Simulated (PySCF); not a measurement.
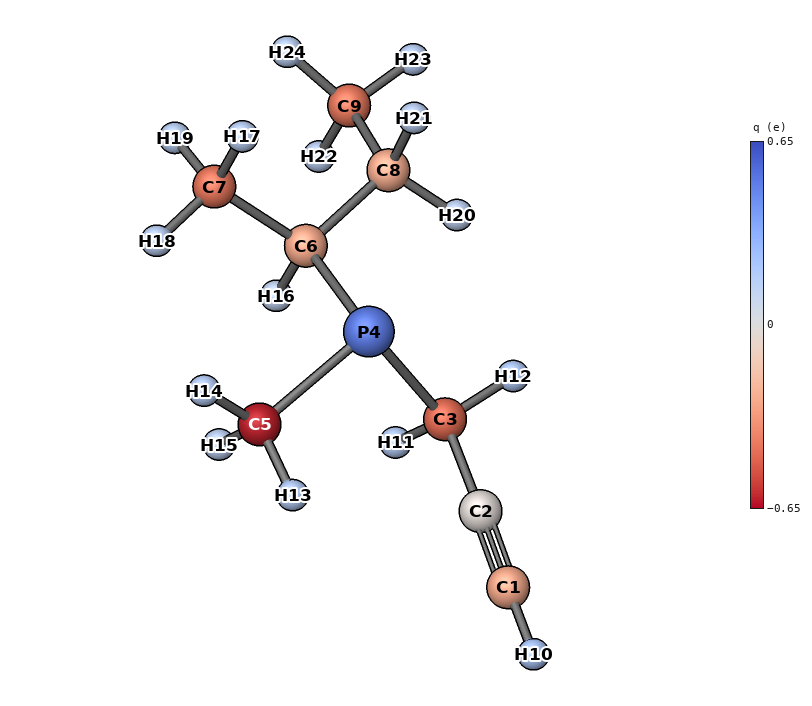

Atoms are coloured by their IAO charges. The computed structure is the end point of a GFN2-xTB optimisation. No frequency run is at hand to confirm it as a minimum. Level of theory: PBE0/pcSseg-1, gas phase (PySCF 2.14.0).

### Which atom carries the highest charge (most positive or least negative)?

P4 (0.49 e).

### And the lowest?

C5 (−0.61 e).

List the IAO charges.

| atom | value (e) |
| --- | --- |
| C1 | −0.26 |
| C2 | −0.02 |
| C3 | −0.45 |
| P4 | 0.49 |
| C5 | −0.61 |
| C6 | −0.26 |
| C7 | −0.42 |
| C8 | −0.25 |
| C9 | −0.42 |
| H10 | 0.20 |
| H11 | 0.16 |
| H12 | 0.17 |
| H13 | 0.17 |
| H14 | 0.15 |
| H15 | 0.14 |
| H16 | 0.12 |
| H17 | 0.14 |
| H18 | 0.14 |
| H19 | 0.14 |
| H20 | 0.12 |
| H21 | 0.13 |
| H22 | 0.14 |
| H23 | 0.14 |
| H24 | 0.14 |

The geometry is semi-empirical. Around P such bond lengths and angles can be off by a tenth of an ångström or more and by several degrees, and values that hang on the shape move with them.

Time and hardware: the PBE0/pcSseg-1 NMR shielding run behind this (24 atoms in its input) needed 47 s on one thread of Arm Neoverse V2, with a peak memory of 1.1 GiB. The host was shared with other jobs.
